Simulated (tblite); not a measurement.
Geometry relaxation, with input and output: C4H10Si (charge +1) (part 1 of 4)

C4H10Si, charge +1, multiplicity 2, computed with GFN2-xTB geometry optimisation, gas phase (tblite 0.8.0).

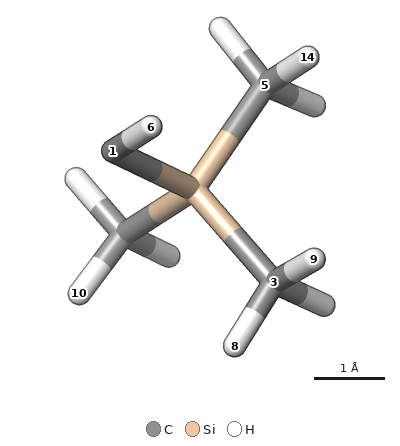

The structure as given in the input (stick view, seen at a tilt; atoms are numbered from 1 in the order of the input).

### Input file
```
{"job": {"kind": "relax", "xc": "GFN2-xTB", "basis": "xTB"}, "charge": 1, "multiplicity": 2}
C     -0.166000    -1.238200    -1.419700
Si    -0.011300     0.009300    -0.024100
C     -0.027100     1.746000    -0.686300
C     -1.419100    -0.216600     1.199600
C      1.637000    -0.290000     0.890400
H      0.615300    -1.115300    -2.161700
H      0.092800     2.503600     0.100100
H     -0.996600     1.971300    -1.176000
H      0.761900     1.902300    -1.434600
H     -2.402000    -0.084100     0.737400
H     -1.414400    -1.248900     1.644200
H     -1.350700     0.481200     2.051300
H      1.687600    -1.303900     1.307100
H      2.494800    -0.155500     0.178500
H      1.765900     0.438500     1.713100
```

The first line tells a small driver script what to run in tblite; the rest is the geometry in Å.

Launched with:
```bash
OMP_NUM_THREADS=1 python <driver script> task.json out
```

### What the program printed
```
step      E/eV     max force
  0    -400.52794    2.256
  1    -400.72369    1.302
  2    -400.80454    0.899
  3    -400.85487    0.652
  4    -400.92793    0.891
  5    -400.98481    0.861
  6    -401.02111    0.580
  7    -401.04147    0.316
  8    -401.05258    0.263
  9    -401.05913    0.270
 10    -401.06409    0.188
 11    -401.06736    0.147
 12    -401.06955    0.114
 13    -401.07105    0.094
 14    -401.07198    0.068
 15    -401.07251    0.052
 16    -401.07285    0.054
 17    -401.07318    0.048
 18    -401.07356    0.050
 19    -401.07391    0.054
 20    -401.07420    0.048
 21    -401.07448    0.044
 22    -401.07476    0.043
 23    -401.07508    0.050
 24    -401.07552    0.077
 25    -401.07648    0.137
 26    -401.08064    0.309
 27    -401.08470    1.015
 28    -401.07389    0.426
 29    -401.08021    1.248
 30    -401.08088    0.402
 31    -401.07805    0.534
 32    -401.08655    0.324
 33    -401.10628    0.521
 34    -401.07447    0.299
 35    -401.10070    0.823
 36    -401.08055    0.251
 37    -401.07350    0.148
 38    -401.10142    0.558
 39    -401.07405    0.103
 40    -401.06331    0.240
 41    -401.08697    0.290
 42    -401.14992    0.728
 43    -401.08612    0.283
 44    -401.07326    0.164
 45    -401.02524    0.546
 46    -401.07441    0.068
 47    -401.07912    0.164
 48    -401.09302    0.643
 49    -401.07442    0.085
 50    -400.99934    0.628
 51    -401.07456    0.071
 52    -401.07858    0.148
 53    -401.08038    0.305
 54    -401.07973    0.345
 55    -401.08227    0.265
 56    -401.08669    0.262
 57    -401.11091    0.861
 58    -401.13021    0.475
 59    -401.15454    0.608
 60    -401.24118    1.369
 61    -401.35916    2.470
 62    -401.41878    3.707
 63    -401.30908    3.204
 64    -401.53880    4.266
 65    -401.47940    4.314
 66    -401.64332    4.307
 67    -401.73430    3.827
 68    -401.83285    3.934
 69    -402.03934    3.940
 70    -402.25342    3.663
 71    -402.80244    2.509
 72    -403.04436    2.006
 73    -403.59858    2.229
 74    -403.89560    1.893
 75    -404.18829    2.113
 76    -404.14849    3.674
 77    -404.42551    0.970
 78    -404.51049    0.763
 79    -404.68374    0.945
 80    -404.75246    0.619
 81    -404.77576    0.275
 82    -404.79012    0.428
 83    -404.80672    0.515
 84    -404.82410    0.440
 85    -404.84152    0.422
 86    -404.85828    0.407
 87    -404.87928    0.547
 88    -404.91206    0.572
 89    -404.95488    0.567
 90    -404.98786    0.503
 91    -405.01280    0.353
 92    -405.02693    0.363
 93    -405.03914    0.286
 94    -405.04791    0.287
 95    -405.05666    0.269
 96    -405.06562    0.318
 97    -405.07386    0.246
 98    -405.07943    0.161
 99    -405.08316    0.159
100    -405.08590    0.155
101    -405.08849    0.113
102    -405.09056    0.092
103    -405.09237    0.107
104    -405.09434    0.137
105    -405.09666    0.138
106    -405.09955    0.132
107    -405.10315    0.156
108    -405.10678    0.159
109    -405.10970    0.143
110    -405.11198    0.109
111    -405.11376    0.116
112    -405.11572    0.122
113    -405.11830    0.133
114    -405.12084    0.135
115    -405.12362    0.125
116    -405.12714    0.124
117    -405.13100    0.162
118    -405.13440    0.182
119    -405.13788    0.141
120    -405.14006    0.156
121    -405.14172    0.109
122    -405.14303    0.106
123    -405.14401    0.093
124    -405.14492    0.083
125    -405.14605    0.084
126    -405.14758    0.098
127    -405.14994    0.112
128    -405.15387    0.167
129    -405.15638    0.303
130    -405.16572    0.213
131    -405.17371    0.215
132    -405.18109    0.380
133    -405.18737    0.473
134    -405.19732    0.231
135    -405.20652    0.226
136    -405.21598    0.386
137    -405.22540    0.259
138    -405.22932    0.199
139    -405.23346    0.086
140    -405.23556    0.133
141    -405.23771    0.123
142    -405.23977    0.154
143    -405.24261    0.178
144    -405.24506    0.183
145    -405.24747    0.111
146    -405.24865    0.107
147    -405.24962    0.088
148    -405.25085    0.076
149    -405.25196    0.081
150    -405.25299    0.104
151    -405.25367    0.085
152    -405.25421    0.068
153    -405.25469    0.072
154    -405.25510    0.043
155    -405.25531    0.047
156    -405.25545    0.036
157    -405.25561    0.029
158    -405.25570    0.026
159    -405.25582    0.032
160    -405.25602    0.042
161    -405.25632    0.057
162    -405.25676    0.071
163    -405.25741    0.078
164    -405.25830    0.080
165    -405.25931    0.067
166    -405.26019    0.108
167    -405.26060    0.099
168    -405.26147    0.052
169    -405.26181    0.048
170    -405.26207    0.043
171    -405.26220    0.032
172    -405.26235    0.037
173    -405.26245    0.038
174    -405.26251    0.028
175    -405.26255    0.016
176    -405.26260    0.015
177    -405.26266    0.017
178    -405.26270    0.020
179    -405.26273    0.018
180    -405.26276    0.014
181    -405.26278    0.013
182    -405.26280    0.013
183    -405.26283    0.012
184    -405.26285    0.013
185    -405.26289    0.019
186    -405.26293    0.020
187    -405.26297    0.018
188    -405.26302    0.022
189    -405.26307    0.019
190    -405.26315    0.015
191    -405.26320    0.019
192    -405.26326    0.024
193    -405.26333    0.028
194    -405.26341    0.028
195    -405.26349    0.021
196    -405.26354    0.021
197    -405.26356    0.010
```

### Trajectory as extended XYZ (Å, eV, eV/Å), 53 of the 198 frames kept, from step=0 to step=197
```
15
Properties=species:S:1:pos:R:3:forces:R:3 step=0 energy=-400.52794
C    -0.1660   -1.2382   -1.4197    0.8640   1.1670   0.6600
Si   -0.0113    0.0093   -0.0241   -0.9010  -1.3580   0.4160
C    -0.0271    1.7460   -0.6863   -0.4210   1.7980  -1.2960
C    -1.4191   -0.2166    1.1996   -0.5310  -0.6550   1.1850
C     1.6370   -0.2900    0.8904    1.6350  -0.2830  -0.0200
H     0.6153   -1.1153   -2.1617   -0.1450  -0.5390  -0.5520
H     0.0928    2.5036    0.1001    0.0440  -0.4850  -0.0390
H    -0.9966    1.9713   -1.1760    0.5570  -0.1620   0.2130
H     0.7619    1.9023   -1.4346   -0.2430  -0.0240   0.2260
H    -2.4020   -0.0841    0.7374    0.2640   0.0600   0.0340
H    -1.4144   -1.2489    1.6442    0.0750   0.8890  -0.4290
H    -1.3507    0.4812    2.0513   -0.0820  -0.2690  -0.3790
H     1.6876   -1.3039    1.3071   -0.0150   0.3850  -0.1620
H     2.4948   -0.1555    0.1785   -0.7580  -0.1750   0.6550
H     1.7659    0.4385    1.7131   -0.3450  -0.3490  -0.5110
15
Properties=species:S:1:pos:R:3:forces:R:3 step=4 energy=-400.92793
C    -0.0568   -1.1242   -1.3820    0.4050   0.1040  -0.3180
Si   -0.0663   -0.0278    0.0381    0.5180   0.7250   0.0110
C    -0.0411    1.8024   -0.7358   -0.0110  -0.4970   0.1900
C    -1.4573   -0.2315    1.2528   -0.0240   0.0500   0.0270
C     1.6836   -0.3101    0.8882   -0.4200  -0.0010  -0.1900
H     0.5976   -1.1855   -2.2344   -0.0480  -0.2470  -0.2570
H     0.1005    2.4682    0.1106    0.0020  -0.0360  -0.0380
H    -1.0027    1.9771   -1.1948   -0.0070   0.0990  -0.1160
H     0.7664    1.9118   -1.4466   -0.0430   0.0410  -0.0460
H    -2.3973   -0.0799    0.7444   -0.3250   0.0050   0.0540
H    -1.4190   -1.2347    1.6449   -0.1870  -0.2460   0.2730
H    -1.3644    0.4794    2.0578   -0.1610   0.1270   0.3550
H     1.6991   -1.3022    1.3047    0.1210  -0.2120   0.0650
H     2.4905   -0.1663    0.1910    0.1700  -0.0290  -0.1200
H     1.7353    0.4232    1.6802    0.0100   0.1170   0.1090
15
Properties=species:S:1:pos:R:3:forces:R:3 step=8 energy=-401.05258
C     0.0893   -1.0134   -1.3949    0.0630   0.0000  -0.0580
Si   -0.0537    0.0251    0.0690   -0.1700  -0.1930  -0.0570
C    -0.0500    1.7801   -0.7447    0.0100   0.1340   0.0060
C    -1.4820   -0.2303    1.2867    0.0680   0.0290  -0.0470
C     1.6740   -0.3253    0.8748    0.1090   0.0220   0.0980
H     0.5731   -1.2730   -2.3184    0.0400  -0.0570  -0.0810
H     0.1033    2.4413    0.1044   -0.0480   0.1510  -0.0930
H    -1.0014    1.9943   -1.2212    0.0810  -0.0210   0.0490
H     0.7560    1.9226   -1.4570   -0.0620  -0.0460   0.0320
H    -2.4298   -0.0791    0.7684    0.0650  -0.0370   0.1650
H    -1.4526   -1.2468    1.6834   -0.0790   0.1910   0.0110
H    -1.4042    0.4852    2.1085   -0.1130  -0.1490  -0.0360
H     1.7230   -1.3195    1.3052   -0.0330   0.0450  -0.0630
H     2.5022   -0.1803    0.1894   -0.0730  -0.0200   0.0290
H     1.7210    0.4190    1.6659    0.1420  -0.0520   0.0440
15
Properties=species:S:1:pos:R:3:forces:R:3 step=11 energy=-401.06736
C     0.1146   -1.0035   -1.4089    0.0040  -0.0260  -0.0230
Si   -0.0602    0.0183    0.0611    0.0300  -0.0500   0.0410
C    -0.0496    1.7832   -0.7403    0.0040   0.0270   0.0160
C    -1.4782   -0.2268    1.2853   -0.0780  -0.0140   0.0420
C     1.6775   -0.3235    0.8809   -0.0580   0.0140  -0.0250
H     0.5749   -1.2894   -2.3361    0.0610  -0.0350  -0.0650
H     0.0981    2.4588    0.0934   -0.0010   0.1410   0.0400
H    -0.9940    1.9950   -1.2200   -0.1040  -0.0110  -0.0260
H     0.7487    1.9186   -1.4556    0.0850  -0.0210  -0.0480
H    -2.4323   -0.0825    0.7886   -0.0730   0.0220  -0.0370
H    -1.4668   -1.2323    1.6927    0.0230  -0.0850   0.0290
H    -1.4220    0.4726    2.1156    0.0380   0.0620   0.0340
H     1.7224   -1.3195    1.2992   -0.0410  -0.0450   0.0030
H     2.4971   -0.1838    0.1905    0.0360   0.0160  -0.0510
H     1.7378    0.4148    1.6729    0.0730   0.0060   0.0690
15
Properties=species:S:1:pos:R:3:forces:R:3 step=15 energy=-401.07251
C     0.1267   -1.0010   -1.4183   -0.0020   0.0340   0.0310
Si   -0.0606    0.0122    0.0616   -0.0260   0.0440   0.0070
C    -0.0498    1.7901   -0.7383   -0.0110  -0.0050   0.0010
C    -1.4865   -0.2284    1.2905    0.0010  -0.0120  -0.0060
C     1.6767   -0.3218    0.8822    0.0160  -0.0070   0.0030
H     0.5821   -1.2993   -2.3472    0.0240  -0.0010   0.0160
H     0.0953    2.4799    0.0892   -0.0080  -0.0020  -0.0450
H    -0.9992    1.9922   -1.2203    0.0180  -0.0210   0.0120
H     0.7524    1.9139   -1.4569   -0.0230  -0.0050   0.0320
H    -2.4422   -0.0812    0.7925    0.0050  -0.0030   0.0130
H    -1.4699   -1.2361    1.6996   -0.0050   0.0070  -0.0060
H    -1.4233    0.4750    2.1207    0.0260  -0.0020  -0.0390
H     1.7165   -1.3221    1.2955   -0.0170   0.0060  -0.0160
H     2.4960   -0.1838    0.1872   -0.0180  -0.0030   0.0030
H     1.7538    0.4104    1.6813    0.0210  -0.0320  -0.0060
15
Properties=species:S:1:pos:R:3:forces:R:3 step=19 energy=-401.07391
C     0.1284   -0.9958   -1.4159    0.0290   0.0120   0.0080
Si   -0.0640    0.0191    0.0633    0.0220  -0.0190   0.0100
C    -0.0522    1.7901   -0.7362   -0.0030   0.0110  -0.0020
C    -1.4883   -0.2312    1.2893    0.0120   0.0130  -0.0100
C     1.6766   -0.3226    0.8816   -0.0200  -0.0090  -0.0130
H     0.5904   -1.2996   -2.3413    0.0030   0.0110   0.0530
H     0.0924    2.4900    0.0803   -0.0100   0.0210   0.0290
H    -1.0004    1.9863   -1.2192   -0.0280   0.0040  -0.0290
H     0.7507    1.9110   -1.4520    0.0110   0.0010  -0.0300
H    -2.4452   -0.0814    0.7953   -0.0010  -0.0070   0.0060
H    -1.4711   -1.2376    1.7003   -0.0030   0.0050  -0.0020
H    -1.4162    0.4768    2.1137   -0.0050  -0.0010   0.0140
H     1.7096   -1.3238    1.2906   -0.0030  -0.0280  -0.0160
H     2.4929   -0.1842    0.1847    0.0080  -0.0140  -0.0180
H     1.7643    0.4029    1.6846   -0.0140   0.0020   0.0010
15
Properties=species:S:1:pos:R:3:forces:R:3 step=23 energy=-401.07508
C     0.1434   -0.9820   -1.4091   -0.0160  -0.0370   0.0160
Si   -0.0639    0.0253    0.0694   -0.0190   0.0380  -0.0130
C    -0.0558    1.7943   -0.7374   -0.0010   0.0150  -0.0060
C    -1.4892   -0.2309    1.2898   -0.0090   0.0070   0.0250
C     1.6756   -0.3275    0.8782    0.0280  -0.0150   0.0030
H     0.5993   -1.3021   -2.3288    0.0470  -0.0040  -0.0170
H     0.0867    2.4994    0.0769   -0.0220  -0.0030  -0.0210
H    -1.0051    1.9825   -1.2253    0.0260   0.0080   0.0080
H     0.7490    1.9100   -1.4539   -0.0240   0.0160   0.0050
H    -2.4484   -0.0831    0.8000    0.0050   0.0090  -0.0090
H    -1.4735   -1.2372    1.7014    0.0150   0.0050   0.0000
H    -1.4133    0.4780    2.1129   -0.0240  -0.0020   0.0310
H     1.7042   -1.3320    1.2812    0.0040  -0.0050  -0.0150
H     2.4912   -0.1896    0.1795   -0.0030  -0.0140   0.0040
H     1.7679    0.3945    1.6846   -0.0070  -0.0170  -0.0120
15
Properties=species:S:1:pos:R:3:forces:R:3 step=27 energy=-401.08470
C     0.2819   -0.9240   -1.3005    0.0470  -0.1700   0.4600
Si   -0.0665    0.1580    0.0953   -0.8450  -0.0940   0.2070
C    -0.1002    1.8837   -0.7518   -0.1760  -0.4710   0.2240
C    -1.5047   -0.2006    1.3297    0.2170   0.0680  -0.1920
C     1.6976   -0.4175    0.8363   -0.7310  -0.4330  -0.5560
H     0.8206   -1.3080   -2.1433    0.2340  -0.0480  -0.0490
H    -0.0434    2.6533    0.0095    0.1160   0.1570  -0.2200
H    -1.0303    1.9507   -1.2982   -0.2180   0.2100   0.0500
H     0.6871    1.9248   -1.4873    0.3040   0.3910   0.0590
H    -2.4819   -0.0899    0.8400    0.4060   0.1540   0.1550
H    -1.4714   -1.2218    1.7137    0.1450   0.1320  -0.0490
H    -1.4278    0.4898    2.1785   -0.1760  -0.1520  -0.1960
H     1.6343   -1.4615    1.1171    0.0620   0.1290   0.2320
H     2.4657   -0.2939    0.1074    0.5670   0.1720  -0.1570
H     1.8071    0.2568    1.6729    0.0490  -0.0440   0.0340
15
Properties=species:S:1:pos:R:3:forces:R:3 step=30 energy=-401.08088
C     0.1847   -0.9747   -1.3809    0.0010  -0.0420   0.2230
Si   -0.0673    0.0660    0.0736   -0.2470  -0.0270   0.0290
C    -0.0677    1.8224   -0.7393   -0.1230  -0.0980   0.0560
C    -1.4952   -0.2209    1.3044    0.0690   0.0270  -0.0600
C     1.6837   -0.3517    0.8662   -0.2460  -0.2840  -0.1430
H     0.6725   -1.3064   -2.2795    0.0840  -0.0110  -0.0170
H     0.0454    2.5552    0.0549    0.0350   0.0130  -0.0840
H    -1.0135    1.9746   -1.2468   -0.0120   0.0680   0.0280
H     0.7303    1.9148   -1.4639    0.0830   0.1300   0.0280
H    -2.4602   -0.0837    0.8130    0.1530   0.0370   0.0590
H    -1.4724   -1.2324    1.7074    0.0460   0.0540  -0.0290
H    -1.4226    0.4810    2.1381   -0.0530  -0.0590  -0.0770
H     1.6822   -1.3740    1.2311    0.0200   0.1190   0.0240
H     2.4832   -0.2215    0.1576    0.1890   0.0540  -0.0690
H     1.7850    0.3512    1.6834    0.0000   0.0190   0.0330
15
Properties=species:S:1:pos:R:3:forces:R:3 step=34 energy=-401.07447
C     0.1476   -0.9879   -1.3836   -0.0010  -0.1750  -0.0650
Si   -0.0701    0.0356    0.0716   -0.0380   0.2010  -0.0010
C    -0.0622    1.7995   -0.7407    0.1070  -0.0490  -0.0180
C    -1.4843   -0.2267    1.2906   -0.0540  -0.0220   0.0840
C     1.6704   -0.3431    0.8643    0.1960   0.2220  -0.0430
H     0.6179   -1.2922   -2.2968    0.1180  -0.0530  -0.1250
H     0.0787    2.4995    0.0737   -0.0240   0.1160   0.0470
H    -1.0080    1.9860   -1.2309   -0.0400   0.0260  -0.0200
H     0.7460    1.9207   -1.4552   -0.0610  -0.0120   0.0340
H    -2.4407   -0.0811    0.7983   -0.0610   0.0150  -0.0200
H    -1.4655   -1.2348    1.6959    0.0050  -0.0150   0.0260
H    -1.4149    0.4785    2.1155   -0.0240   0.0210   0.0730
H     1.7024   -1.3392    1.2715   -0.0160  -0.1940   0.0200
H     2.4962   -0.1973    0.1739   -0.1090  -0.0440   0.0460
H     1.7544    0.3823    1.6712    0.0000  -0.0380  -0.0380
```

Run time: the GFN2-xTB geometry optimisation behind this (15 atoms in its input) needed 0.92 s of wall time on one thread of Arm Neoverse V2. The host was shared with other jobs.
